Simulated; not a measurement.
# How methods differ on GeHF (SMILES [F][GeH])

GeHF has 3 atoms, charge 0, and is taken as a singlet. As SMILES, `[F][GeH]`. Geometry: relaxed at PBE0-D4/def2-TZVP.

```xyz
3

F     0.6721    1.0126    0.4697
Ge   -0.6579    0.1952   -0.3356
H    -0.0252   -1.2727   -0.1474
```

Each level gives the energy change with the F1–Ge2 bond stretched from 1.757 to 3.513 Å (eV). The values are calculated.

| level | kind | program | value (eV) | less FCI/STO-3G | CPU time (all runs) |
| --- | --- | --- | --- | --- | --- |
| SVWN5/STO-3G (restricted) | LDA | unnamed code | 7.04 | +2.89 | 5.1 s |
| revPBE/STO-3G (restricted) | GGA | unnamed code | 6.43 | +2.28 | 8.4 s |
| r2SCAN/STO-3G (restricted) | meta-GGA | unnamed code | 6.97 | +2.82 | 30 s |
| PBE0/STO-3G (restricted) | global hybrid | unnamed code | 7.50 | +3.35 | 2.4 s |
| wB97X/STO-3G (restricted) | range-separated hybrid | unnamed code | 8.21 | +4.06 | 26 s |
| MP2/STO-3G (restricted) | perturbation theory | unnamed code | 5.32 | +1.17 | 0.81 s |
| CCSDT/STO-3G (restricted) | coupled cluster or CI | unnamed code | 4.14 | -0.01 | 2.4 s |
| FCI/STO-3G | exact in the basis | unnamed code | 4.15 | 0.00 | 2.5 s |

FCI/STO-3G is exact within its basis and frozen core, so for wave-function methods in that basis the difference is their error; functionals converge differently with the basis, so for them it is only a difference. All-electron rows without a relativistic Hamiltonian named are non-relativistic. The first shape isn't each level's own minimum. The values span 4.14 to 8.21 eV. All rows use very small basis sets, so none should be taken for the real molecule's value. In the correlated wave-function rows the outer d shell of Ge is correlated, in sets not made for it. In so small a basis fixed costs decide the times, and correlated methods can beat functionals. CPU times are rough (shared hosts).

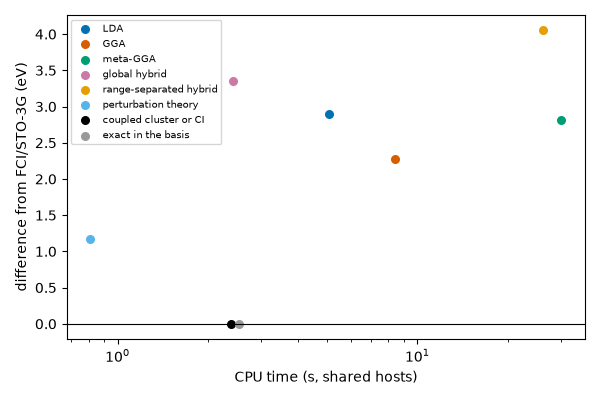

Difference from FCI/STO-3G against processor time, one point a level.

Hardware used for the timed run behind this: one thread of Arm Neoverse V1. The machine was shared, and the program was a development build.
